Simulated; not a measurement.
# Is BMoPt in the AlB2 type a stable metal?

Question: is the lattice of BMoPt in the AlB2 type stable, and if so, what are its coupling constant and resistivity?

Method: DFT LDA, scalar-relativistic, plane waves, PAW; PAW set soft_1.

The structure was built from a prototype and need not be the compound's stable phase.

## Step 1: The starting structure

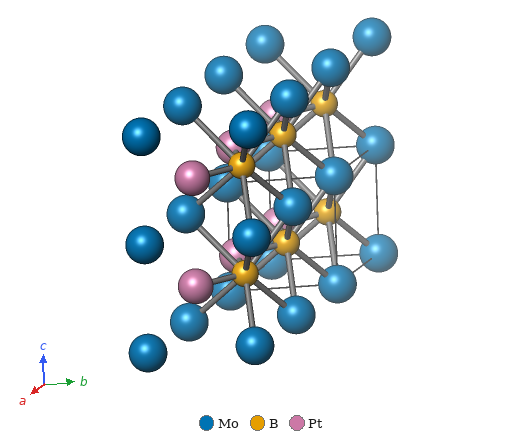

The cell as given, slightly off an axis (molybdenum blue, boron orange, platinum pink). 3×1×2 cells are drawn. Bonds to atoms that aren't drawn are left out. Some periodic images of atoms are drawn too.

## Step 2: Rough relaxation

Large forces or a large pressure at the start call for a first relaxation with loose thresholds.

input.yaml reads:

```yaml
crystal:
  lattice:
    - [3.46065, 0.0, 0.0]
    - [-1.73032, 2.99701, 0.0]
    - [0.0, 0.0, 3.63368]
  atoms:
    - { symbol: Mo, position: [0.0, 0.0, 0.0] }
    - { symbol: B, position: [0.33333333, 0.66666667, 0.5] }
    - { symbol: Pt, position: [0.66666667, 0.33333333, 0.5] }
kpoints:
  mp_grid: { grid: [6, 6, 6] }
hamiltonian:
  xc: lda
  pseudopotentials: { kind: paw, paw: { folder: soft_1 }, xc_functional: pbe }
scf:
  occupations: { method: gaussian, width: 0.1 }
output:
  forces: true
  stress: true
  eigenvalues: true
relax:
  adjacent_minimum: "off"
  f_tol: 0.05
  max_steps: 80
  cell: { stress_tol: 0.5 }
```

Launch:

```sh
$ dft run input.yaml --threads 4 --pin off --max-ram 12288MiB --backend cpu --events-out ev --progress --plain --runs-dir out
```

Numbers of over 12 decimals in the logs are rounded to 6 here.

What it wrote:

```text
The last accepted step is kept in <dir> (removed where the run ends without a failure and the disk answers)
Engine: dft, aarch64-unknown-linux-gnu
Pseudopotentials: kind: paw
Pseudopotential: Mo, paw, valence charge 14, recommended cutoff 420 eV (normal), soft_1/Mo.paw
Pseudopotential: B, paw, valence charge 3, recommended cutoff 420 eV (normal), soft_1/B.paw
Pseudopotential: Pt, paw, valence charge 18, recommended cutoff 420 eV (normal), soft_1/Pt.paw
Functional definition: SPW92
  exchange = slater_x
  correlation = pw_c
Crystal: 3 atoms, lattice volume = 37.687 Å³
Basis set: ecut = 420 eV, 727 PW (Γ)
Bands: 22, of which v1, the nominal top of the filled ones, is band 18 counted from 1 (17 counted from 0)
Symmetry: 12 space group operations
Space group: P-6m2 (ITA 187), of the structure as read, at distance tolerance 3.4e-5 Å
k-points: 28 of 216 (time reversal used)
Non-local potential: Mo, projectors of the file, l = 0: 3, l = 1: 2, l = 2: 2, l = 3: 1
Non-local potential: B, projectors of the file, l = 0: 2, l = 1: 2, l = 2: 1
Non-local potential: Pt, projectors of the file, l = 0: 3, l = 1: 2, l = 2: 2, l = 3: 1
PAW form: soft (Blöchl's): semilocal exchange-correlation on the pseudo side does not see the compensation charge
PAW frozen core: Mo, regenerated for the run's functional, and the local potential with it (the file was generated under x = pbe(κ = 0.804, μ = 0.219515), c = pbe(β = 0.066725))
PAW frozen core: B, regenerated for the run's functional, and the local potential with it (the file was generated under x = pbe(κ = 0.804, μ = 0.219515), c = pbe(β = 0.066725))
PAW frozen core: Pt, regenerated for the run's functional, and the local potential with it (the file was generated under x = pbe(κ = 0.804, μ = 0.219515), c = pbe(β = 0.066725))
PAW one-centre angular grid: Mo, 590 points (default); XC on 64 Gauss nodes
PAW one-centre angular grid: B, 110 points (default); XC on 64 Gauss nodes
PAW one-centre angular grid: Pt, 590 points (default); XC on 64 Gauss nodes
Initial density: superposition of atomic densities (chi_scale 0.1, normalization cell, long waves kept (reshape's long-wave potential 0.00 eV rms))
Initial wavefunctions: pseudopotential atomic-orbital guess
Functional: x = slater, c = lda
SCF iter   1: F=—  HF=-17241.500462 eV  |F-HF|=—  |Δ(HF+E_count)|=         —  Δρ=1.49e-1  dr2=1.15e1  ethr=3.10e-3  ⟨swp⟩=4.3  Hψ=2333  notcnv=0
preconditioner: auto → none  [metal: Δε(μ)=0.010 eV  Ē_g=7.666 eV  σ=0.100 eV  W_gap=0.06  n_scr=8 (ndim 8)  ℏωp=26.4 eV  f_vac=0.000  D(μ)=3.82/eV (n_scr^D=58)  sad-step TF]
SCF iter   2: F=—  HF=-17239.678358 eV  |F-HF|=—  |Δ(HF+E_count)|=    1.82e0  Δρ=9.31e-2  dr2=5.09e0  ethr=3.10e-3  ⟨swp⟩=2.1  Hψ=1158  notcnv=0  defer=3
SCF iter   3: F=—  HF=-17238.442594 eV  |F-HF|=—  |Δ(HF+E_count)|=    1.24e0  Δρ=9.57e-3  dr2=3.34e-2  ethr=3.10e-3  ⟨swp⟩=3.0  Hψ=1101  notcnv=0  defer=3
SCF iter   4: F=—  HF=-17238.436676 eV  |F-HF|=—  |Δ(HF+E_count)|=   5.92e-3  Δρ=2.34e-3  dr2=1.09e-3  ethr=9.54e-5  ⟨swp⟩=2.2  Hψ=1170  notcnv=0  defer=3
SCF iter   5: F=—  HF=-17238.436900 eV  |F-HF|=—  |Δ(HF+E_count)|=   2.24e-4  Δρ=6.50e-4  dr2=1.93e-4  ethr=3.12e-6  ⟨swp⟩=2.0  Hψ=964  notcnv=0  defer=3
SCF iter   6: F=—  HF=-17238.436855 eV  |F-HF|=—  |Δ(HF+E_count)|=   4.58e-5  Δρ=1.38e-4  dr2=9.83e-6  ethr=5.52e-7  ⟨swp⟩=2.6  Hψ=971  notcnv=0  defer=3
SCF iter   7: F=—  HF=-17238.436849 eV  |F-HF|=—  |Δ(HF+E_count)|=   5.08e-6  Δρ=3.06e-5  dr2=2.18e-7  ethr=2.81e-8  ⟨swp⟩=2.6  Hψ=960  notcnv=0  defer=3
SCF iter   8: F=-17238.436849 eV  HF=-17238.436849 eV  |F-HF|=2.92e-9  |Δ(HF+E_count)|=   5.43e-9  Δρ=4.80e-6  dr2=5.11e-9  ethr=2.86e-10  ⟨swp⟩=4.6  Hψ=2060  notcnv=0
SCF 1 converged in 8 iterations: F = -17238.436849 eV  dr2 = 5.11e-9
  greatest PAW one-centre occupation: 1.000 electrons in one spin orbital (limit 2), on the Pt atom at site 2 (counted from 0), in its partial waves of l = 0
relax step   1: F+E_penalty+E_count = -17238.43684947 eV  Δ(F+E_penalty+E_count) = +0.000e0 eV  max|allowed force component| = 1.974e-16 eV/Å  Δτ_max = 0.0000 Å  P = +8.453 GPa  Ω = 37.687 Å³  (8 SCF iters, dr2 threshold 1.00e-7 eV, accepted)
Crystal: 3 atoms, lattice volume = 38.982 Å³
Basis set: ecut = 420 eV, 763 PW (Γ)
Initial density: handed on by an earlier stage of this run
Initial wavefunctions: those handed on with the density
iter 1 solved again at ethr=9.68e-5 eV; its pass at ethr=3.10e-3 eV (dr2=3.39e-2 eV) is discarded
SCF iter   1: F=—  HF=-17238.495463 eV  |F-HF|=—  |Δ(HF+E_count)|=         —  Δρ=7.82e-3  dr2=3.40e-2  ethr=9.68e-5  ⟨swp⟩=1.0  Hψ=3565  notcnv=0
preconditioner: auto → none  [metal: Δε(μ)=0.040 eV  Ē_g=7.043 eV  σ=0.100 eV  W_gap=0.22  n_scr=8 (ndim 8)  ℏωp=25.9 eV  f_vac=0.000  D(μ)=3.63/eV (n_scr^D=52)]
SCF iter   2: F=—  HF=-17238.487065 eV  |F-HF|=—  |Δ(HF+E_count)|=   8.40e-3  Δρ=2.60e-3  dr2=2.57e-3  ethr=9.68e-5  ⟨swp⟩=2.0  Hψ=823  notcnv=0
SCF iter   3: F=—  HF=-17238.486383 eV  |F-HF|=—  |Δ(HF+E_count)|=   6.81e-4  Δρ=5.00e-4  dr2=5.78e-5  ethr=7.34e-6  ⟨swp⟩=2.0  Hψ=836  notcnv=0
SCF iter   4: F=—  HF=-17238.486384 eV  |F-HF|=—  |Δ(HF+E_count)|=   5.06e-7  Δρ=1.05e-4  dr2=2.76e-6  ethr=1.65e-7  ⟨swp⟩=2.0  Hψ=866  notcnv=0
iter 5 did not close the SCF: its close was put off for the readings that it lacked (scf_convergence_deferred on its scf_iter line)
SCF iter   5: F=-17238.486384 eV  HF=-17238.486384 eV  |F-HF|=5.58e-8  |Δ(HF+E_count)|=   7.13e-8  Δρ=1.69e-5  dr2=8.63e-8  ethr=7.89e-9  ⟨swp⟩=2.8  Hψ=1120  notcnv=0
SCF iter   6: F=-17238.486384 eV  HF=-17238.486384 eV  |F-HF|=3.24e-9  |Δ(HF+E_count)|=   1.29e-8  Δρ=4.12e-6  dr2=5.00e-9  ethr=2.47e-10  ⟨swp⟩=2.0  Hψ=2112  notcnv=0
SCF 2 converged in 6 iterations: F = -17238.486384 eV  dr2 = 5.00e-9
relax step   2: F+E_penalty+E_count = -17238.48638372 eV  Δ(F+E_penalty+E_count) = -4.953e-2 eV  max|allowed force component| = 1.110e-16 eV/Å  Δτ_max = 0.0000 Å  P = -2.279 GPa  Ω = 38.982 Å³  energy of the carried Pulay correction = -6.199e-4 eV  (6 SCF iters, dr2 threshold 3.00e-7 eV, accepted)
Crystal: 3 atoms, lattice volume = 38.789 Å³
Basis set: ecut = 420 eV, 761 PW (Γ)
iter 1 solved again at ethr=1.35e-5 eV; its pass at ethr=3.10e-3 eV (dr2=4.71e-3 eV) is discarded
SCF iter   1: F=—  HF=-17238.536290 eV  |F-HF|=—  |Δ(HF+E_count)|=         —  Δρ=3.96e-3  dr2=4.66e-3  ethr=1.35e-5  ⟨swp⟩=2.1  Hψ=3385  notcnv=0
preconditioner: auto → none  [metal: Δε(μ)=0.023 eV  Ē_g=6.996 eV  σ=0.100 eV  W_gap=0.13  n_scr=8 (ndim 8)  ℏωp=26.0 eV  f_vac=0.000  D(μ)=3.67/eV (n_scr^D=58)]
SCF iter   2: F=—  HF=-17238.535216 eV  |F-HF|=—  |Δ(HF+E_count)|=   1.07e-3  Δρ=1.73e-3  dr2=5.25e-4  ethr=1.33e-5  ⟨swp⟩=2.2  Hψ=791  notcnv=0
SCF iter   3: F=—  HF=-17238.535124 eV  |F-HF|=—  |Δ(HF+E_count)|=   9.17e-5  Δρ=3.60e-4  dr2=2.16e-5  ethr=1.50e-6  ⟨swp⟩=2.1  Hψ=788  notcnv=0
SCF iter   4: F=—  HF=-17238.535127 eV  |F-HF|=—  |Δ(HF+E_count)|=   2.19e-6  Δρ=7.42e-5  dr2=1.15e-6  ethr=6.17e-8  ⟨swp⟩=2.1  Hψ=897  notcnv=0
iter 5 did not close the SCF: its close was put off for the readings that it lacked (scf_convergence_deferred on its scf_iter line)
SCF iter   5: F=-17238.535127 eV  HF=-17238.535127 eV  |F-HF|=4.58e-9  |Δ(HF+E_count)|=   1.61e-7  Δρ=1.07e-5  dr2=1.60e-8  ethr=3.27e-9  ⟨swp⟩=2.4  Hψ=911  notcnv=0
SCF iter   6: F=-17238.535127 eV  HF=-17238.535127 eV  |F-HF|=1.09e-11  |Δ(HF+E_count)|=  1.16e-10  Δρ=1.91e-6  dr2=3.97e-10  ethr=4.57e-11  ⟨swp⟩=1.5  Hψ=1846  notcnv=0
SCF 3 converged in 6 iterations: F = -17238.535127 eV  dr2 = 3.97e-10
relax step   3: F+E_penalty+E_count = -17238.53512652 eV  Δ(F+E_penalty+E_count) = -4.874e-2 eV  max|allowed force component| = 8.635e-17 eV/Å  Δτ_max = 0.0000 Å  P = -2.526 GPa  Ω = 38.789 Å³  energy of the carried Pulay correction = -5.687e-4 eV  (6 SCF iters, dr2 threshold 3.00e-7 eV, accepted)
[...]
relax step   4: F+E_penalty+E_count = -17238.62498468 eV  Δ(F+E_penalty+E_count) = -8.986e-2 eV  max|allowed force component| = 4.934e-17 eV/Å  Δτ_max = 0.0000 Å  P = -0.550 GPa  Ω = 38.086 Å³  energy of the carried Pulay correction = -3.086e-4 eV  (6 SCF iters, dr2 threshold 3.00e-7 eV, accepted)
[...]
relax step   5: F+E_penalty+E_count = -17238.69672979 eV  Δ(F+E_penalty+E_count) = -7.175e-2 eV  max|allowed force component| = 9.252e-17 eV/Å  Δτ_max = 0.0000 Å  P = -2.201 GPa  Ω = 37.911 Å³  energy of the carried Pulay correction = -2.760e-4 eV  (6 SCF iters, dr2 threshold 3.00e-7 eV, accepted)
[...]
relax step   6: F+E_penalty+E_count = -17238.72218794 eV  Δ(F+E_penalty+E_count) = -2.546e-2 eV  max|allowed force component| = 1.480e-16 eV/Å  Δτ_max = 0.0000 Å  P = +1.258 GPa  Ω = 37.059 Å³  energy of the carried Pulay correction = +6.638e-5 eV  (6 SCF iters, dr2 threshold 3.00e-7 eV, accepted)
[...]
relax step   7: F+E_penalty+E_count = -17238.72543556 eV  Δ(F+E_penalty+E_count) = -3.248e-3 eV  max|allowed force component| = 3.454e-16 eV/Å  Δτ_max = 0.0000 Å  P = +0.027 GPa  Ω = 37.256 Å³  energy of the carried Pulay correction = -1.950e-5 eV  (6 SCF iters, dr2 threshold 3.00e-7 eV, accepted)
[...]
relax step   8: F+E_penalty+E_count = -17238.72626430 eV  Δ(F+E_penalty+E_count) = -8.287e-4 eV  max|allowed force component| = 1.079e-16 eV/Å  Δτ_max = 0.0000 Å  P = -0.457 GPa  Ω = 37.426 Å³  energy of the carried Pulay correction = -8.291e-5 eV  (6 SCF iters, dr2 threshold 3.00e-7 eV, accepted)
[...]
relax step   9: F+E_penalty+E_count = -17238.72701013 eV  Δ(F+E_penalty+E_count) = -7.458e-4 eV  max|allowed force component| = 1.326e-16 eV/Å  Δτ_max = 0.0000 Å  P = -0.021 GPa  Ω = 37.325 Å³  energy of the carried Pulay correction = -4.211e-5 eV  (6 SCF iters, dr2 threshold 3.00e-7 eV, accepted)
Initial wavefunctions: pseudopotential atomic-orbital guess (no wavefunctions were taken with the density)
iter 1 solved again at ethr=8.38e-8 eV; its pass at ethr=3.10e-3 eV (dr2=2.93e-5 eV) is discarded
SCF iter   1: F=—  HF=-17238.729749 eV  |F-HF|=—  |Δ(HF+E_count)|=         —  Δρ=1.25e-3  dr2=1.55e-5  ethr=8.38e-8  ⟨swp⟩=3.0  Hψ=4010  notcnv=0
preconditioner: auto → none  [insulator: Δε(μ)=0.231 eV  Ē_g=7.128 eV  σ=0.100 eV  W_gap=0.84  n_scr=8 (ndim 8)  ℏωp=26.5 eV  f_vac=0.000  D(μ)=0.61/eV (n_scr^D=0)  ε∞_Penn≈14.8]
SCF iter   2: F=—  HF=-17238.729878 eV  |F-HF|=—  |Δ(HF+E_count)|=   1.30e-4  Δρ=6.26e-4  dr2=3.79e-6  ethr=4.44e-8  ⟨swp⟩=1.0  Hψ=616  notcnv=0
SCF iter   3: F=—  HF=-17238.729921 eV  |F-HF|=—  |Δ(HF+E_count)|=   4.26e-5  Δρ=8.77e-6  dr2=1.40e-8  ethr=1.08e-8  ⟨swp⟩=1.0  Hψ=616  notcnv=0
SCF iter   4: F=—  HF=-17238.729928 eV  |F-HF|=—  |Δ(HF+E_count)|=   6.83e-6  Δρ=1.80e-6  dr2=6.02e-10  ethr=4.01e-11  ⟨swp⟩=2.0  Hψ=992  notcnv=0
iter 5 did not close the SCF: its close was put off for the readings that it lacked (scf_convergence_deferred on its scf_iter line)
SCF iter   5: F=-17238.729928 eV  HF=-17238.729928 eV  |F-HF|=0.00e0  |Δ(HF+E_count)|=  7.28e-11  Δρ=3.03e-7  dr2=1.16e-11  ethr=1.72e-12  ⟨swp⟩=2.4  Hψ=999  notcnv=0
SCF iter   6: F=-17238.729928 eV  HF=-17238.729928 eV  |F-HF|=7.28e-12  |Δ(HF+E_count)|=    0.00e0  Δρ=4.73e-8  dr2=2.80e-13  ethr=1.00e-12  ⟨swp⟩=1.3  Hψ=1376  notcnv=0
SCF 10 converged in 6 iterations: F = -17238.729928 eV  dr2 = 2.80e-13
relax step  10: F+E_penalty+E_count = -17238.72992784 eV  Δ(F+E_penalty+E_count) = -2.918e-3 eV  max|allowed force component| = 1.357e-16 eV/Å  Δτ_max = 0.0000 Å  P = +0.077 GPa  Ω = 37.325 Å³  stress off target by 1.09e-1 GPa  SCF on the basis re-selected at this cell (its energy is not comparable with the rows above)  (6 SCF iters)
basis re-selected at this cell: Δ(F+E_penalty+E_count) = -2.918e-3 eV, ΔP = +0.098 GPa vs the last step (what re-selecting the basis moved, of the pressure what is left beyond the Pulay correction that the steps carried, after the strain that the cell walked since its last selection, with what the two solves' SCF thresholds leave and, on support functions, any second-order correction that the steps lacked; it is no measure of the basis error at this ecutwfc). The dense FFT grid was sized anew with the basis: this SCF ran on 25×25×24 points, the steps before it on 24×24×25, so part of this shift can come from that change (see relax.cell in the input reference). [rest of the remark cut]
SCF converged after 6 iterations
Free energy (F): -17238.729928 eV
Harris-Foulkes:  -17238.729928 eV  (|F-HF|=7.28e-12)
Internal energy: -17238.726855 eV  (E = F + TS)
E sigma→0 (E₀):  -17238.728391 eV
Entropy (-TS):   -0.003073 eV (-1.024 meV/atom)
Fermi energy:    20.391385 eV
--- Per-component energies (eV) ---
  E_band       = -230.666486
  E_kinetic    = 1067.777467
  E_local      = -2603.652639  (includes V_loc(G=0)·N_el)
  E_nonlocal   = 372.876169
  E_hartree    = 976.940490
  E_xc         = -439.977015
  E_vxc        = -530.440893  (∫ρ·V_xc dr)
  E_paw        = -12379.190760  (= ΣΔE_a)
  E_vpaw       = -491.108685  (= ΣTr[D̂ρ^β])
  E_aug_tail   = 0.001112  (compensation charges beyond the density's cutoff)
  E_ewald      = -4234.484236
  E_core_change = 0.982558  (= ΣΔE_core)
  E_smearing   = -0.003073  (= −TS)
  E_closure    = -0.000000  (closes the sum)
  Σ components = -17238.729928   (vs F -17238.729928, Δ=0.00e0)
--- Forces (eV/Å), atoms counted from 1 ---
  atom   1  Mo     0.00000000    -0.00000000     0.00000000
  atom   2  B      0.00000000     0.00000000     0.00000000
  atom   3  Pt    -0.00000000     0.00000000     0.00000000
  max |Σ_I F_I| component: 2.59e-16 eV/Å
--- Stress (GPa, compression-positive) ---
        0.108550       0.000000       0.000000
        0.000000       0.108550       0.000000
        0.000000       0.000000       0.014577
  P = ⅓ Tr σ = 0.0772 GPa (0.772 kbar)
--- Band table (eV; the first three rows and the last of 28) ---
  k-point 0: bands = [... 14 lower, 18.4147, 18.4147, 18.8822, 21.4443, 21.4443, 22.0684, 25.7372, 26.9072]
  k-point 1: bands = [... 14 lower, 18.7263, 18.7263, 19.3404, 21.1607, 21.8496, 21.8496, 25.6008, 26.5288]
  k-point 2: bands = [... 14 lower, 19.1622, 19.8810, 19.8810, 21.6797, 22.1786, 22.1786, 25.2169, 25.5475]
  k-point 27: bands = [... 14 lower, 17.8998, 18.3702, 18.5148, 18.6554, 22.1037, 23.8733, 24.4530, 24.5696]
--- Relaxed structure (9 steps of the walk, 9 accepted, 1 SCFs on fresh bases) ---
  F+E_penalty+E_count = -17238.72992784 eV   max|allowed force component| = 1.357e-16 eV/Å   (the final SCF, on the basis selected at the relaxed cell)
  cell:  # Å, volume = 37.3252 Å³
    - [3.728306, -3.110021100506021e-6, 0.0]
    - [-1.864150, 3.228809, 0.0]
    - [0.0, 0.0, 3.100616]
  atoms:
    - { symbol: Mo, position: [0, 0, 0.0] }
    - { symbol: B, position: [0.333333, 0.666667, 0.5] }
    - { symbol: Pt, position: [0.666667, 0.333333, 0.5] }
```

It took 7.8 s on 4 threads of Arm Neoverse V1, shared host; peak memory 0.35 GiB.

Step by step:

| step | energy less that of the first step (eV) | largest force component (eV/Å) | pressure (GPa) | volume (Å³) |
| --- | --- | --- | --- | --- |
| 1 | 0.0000 | 0.0000 | 8.45 | 37.69 |
| 2 | -0.0495 | 0.0000 | -2.28 | 38.98 |
| 3 | -0.0983 | 0.0000 | -2.53 | 38.79 |
| 4 | -0.1881 | 0.0000 | -0.55 | 38.09 |
| 5 | -0.2599 | 0.0000 | -2.20 | 37.91 |
| 6 | -0.2853 | 0.0000 | 1.26 | 37.06 |
| 7 | -0.2886 | 0.0000 | 0.03 | 37.26 |
| 8 | -0.2894 | 0.0000 | -0.46 | 37.43 |
| 9 | -0.2902 | 0.0000 | -0.02 | 37.33 |
| 10* | -0.2931 | 0.0000 | 0.08 | 37.33 |

Relaxation steps marked * repeat the geometry before them on a plane-wave basis chosen anew for their cell, so energy and pressure can jump there.

Forces are held to the 12 operations that the run works with; a distortion that breaks them can't arise in this run.

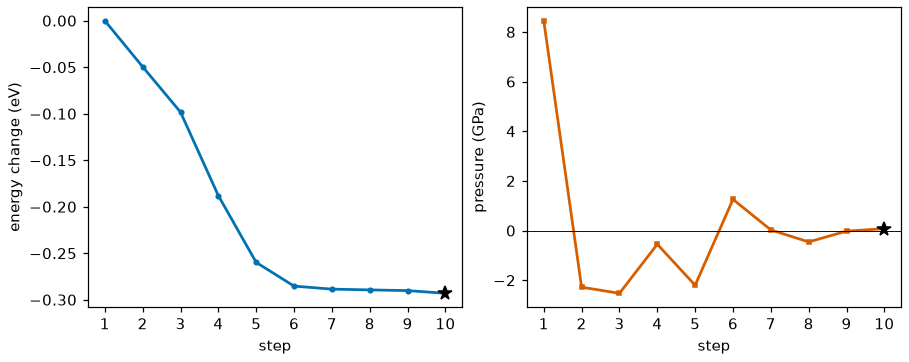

Energy and pressure along the relaxation. Stars mark steps on a basis chosen anew.

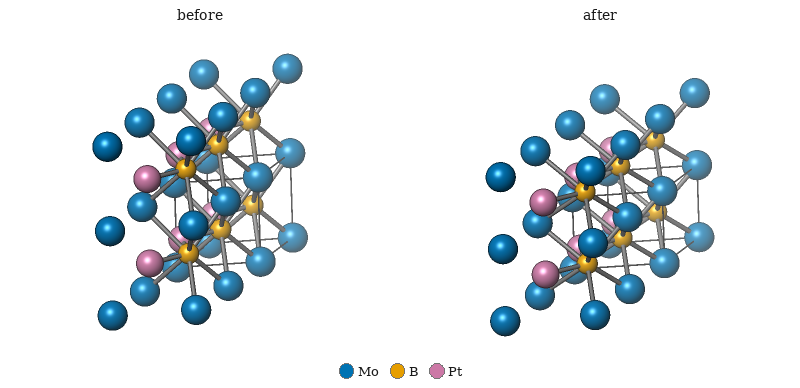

Before and after, at one scale. Bonds to atoms that aren't drawn are left out.

| cell as run | before | after | change |
| --- | --- | --- | --- |
| a (Å) | 3.461 | 3.728 | +7.7 % |
| b (Å) | 3.461 | 3.728 | +7.7 % |
| c (Å) | 3.634 | 3.101 | -14.7 % |
| volume (Å³/atom) | 12.56 | 12.44 | -1.0 % |

The relaxed structure:

```cif
data_structure
_symmetry_space_group_name_H-M 'P 1'
_symmetry_Int_Tables_number 1
_cell_length_a 3.7283
_cell_length_b 3.7283
_cell_length_c 3.1006
_cell_angle_alpha 90.000
_cell_angle_beta 90.000
_cell_angle_gamma 120.000
_cell_volume 37.33
loop_
_atom_site_label
_atom_site_type_symbol
_atom_site_fract_x
_atom_site_fract_y
_atom_site_fract_z
_atom_site_occupancy
Mo1 Mo 0.00000 0.00000 0.00000 1
B2 B 0.33333 0.66667 0.50000 1
Pt3 Pt 0.66667 0.33333 0.50000 1
```

Numbers from this step:

```yaml
pressure: 0.07723 GPa
volume_per_atom: 12.44 Å³/atom
metallic_on_mesh: yes
gap_on_the_k_mesh: 0 eV
```

The largest force is now zero by symmetry and the largest stress component 0.11 GPa.

## Step 3: Relaxing cell and atoms

The structure is brought to rest under this functional.

input.yaml, the sections that differ from step 2:

```yaml
crystal:
  lattice:
    - [3.7283062417, -3.11e-06, 0.0]
    - [-1.8641504275, 3.2288094734, 0.0]
    - [0.0, 0.0, 3.1006157303]
  atoms:
    - { symbol: Mo, position: [0.0, 0.0, 0.0] }
    - { symbol: B, position: [0.3333333333, 0.6666666667, 0.5] }
    - { symbol: Pt, position: [0.6666666667, 0.3333333333, 0.5] }
kpoints:
  mp_grid: { grid: [9, 9, 10] }
relax:
  adjacent_minimum: "off"
  f_tol: 0.005
  max_steps: 80
  cell: { stress_tol: 0.05 }
# hamiltonian, scf, output: as in step 2
```

What it wrote:

```text
[the first part of the log is left out]
  E_paw        = -12379.207408  (= ΣΔE_a)
  E_vpaw       = -491.133780  (= ΣTr[D̂ρ^β])
  E_aug_tail   = 0.001150  (compensation charges beyond the density's cutoff)
  E_ewald      = -4235.209604
  E_core_change = 0.982558  (= ΣΔE_core)
  E_smearing   = -0.009548  (= −TS)
  E_closure    = 0.000000  (closes the sum)
  Σ components = -17238.715259   (vs F -17238.715259, Δ=0.00e0)
[...]
--- Stress (GPa, compression-positive) ---
        0.005199      -0.000000       0.000000
       -0.000000       0.005199       0.000000
        0.000000       0.000000      -0.027406
  P = ⅓ Tr σ = -0.0057 GPa (-0.057 kbar)
--- Band table (eV; the first three rows and the last of 72) ---
[...]
--- Relaxed structure (5 steps of the walk, 4 accepted, 1 SCFs on fresh bases) ---
[...]
cell:  # Å, volume = 37.2705 Å³
    - [3.753048, -3.1306447544040924e-6, 0.0]
    - [-1.876521, 3.250236, 0.0]
    - [0.0, 0.0, 3.055388]
  atoms:
    - { symbol: Mo, position: [0, 0, 0.0] }
    - { symbol: B, position: [0.333333, 0.666667, 0.500000] }
    - { symbol: Pt, position: [0.666667, 0.333333, 0.500000] }
```

Wall time 11 s (4 threads); peak memory 0.41 GiB; 40 s of CPU time.

Step by step:

```csv
step,energy less that of the first step (eV),largest force component (eV/Å),pressure (GPa),volume (Å³)
1,0.0000,0.0000,0.43,37.33
2,-0.0031,0.0000,0.70,37.22
3,-0.0028,0.0000,-1.48,37.44
4,-0.0037,0.0000,0.06,37.28
5,-0.0038,0.0000,-0.01,37.27
6,-0.0038,0.0000,-0.01,37.27
```

The log counts 1 steps on a newly chosen plane-wave basis, not all of them marked here; energy and pressure can jump at such steps. Relaxation step 3 was tried and not accepted.

| conventional cell, symmetrised | before | after | change |
| --- | --- | --- | --- |
| a (Å) | 3.728 | 3.753 | +0.7 % |
| b (Å) | 3.728 | 3.753 | +0.7 % |
| c (Å) | 3.101 | 3.055 | -1.5 % |
| volume (Å³/atom) | 12.44 | 12.42 | -0.1 % |

The relaxed structure:

```
Mo B Pt
1.0
     3.75305    0.00000    0.00000
    -1.87652    3.25024    0.00000
     0.00000    0.00000    3.05539
Mo B Pt
1 1 1
Direct
  0.00000 0.00000 0.00000
  0.33333 0.66667 0.50000
  0.66667 0.33333 0.50000
```

This step gave:

* pressure: -0.005669 GPa
* volume per atom: 12.42 Å³/atom

The largest force is now zero by symmetry and the largest stress component 0.027 GPa.

[end of part 1 of 3]

[Logs are printed without paths, hosts, clocks, repeated set-up lines and the standing remarks that a program may print on its own settings, such as how far it seeks lower states.]

[Hosts, paths, dates, database ids (printed as entryN), source tags and the programs' standing remarks are cut or masked in the printed files.]
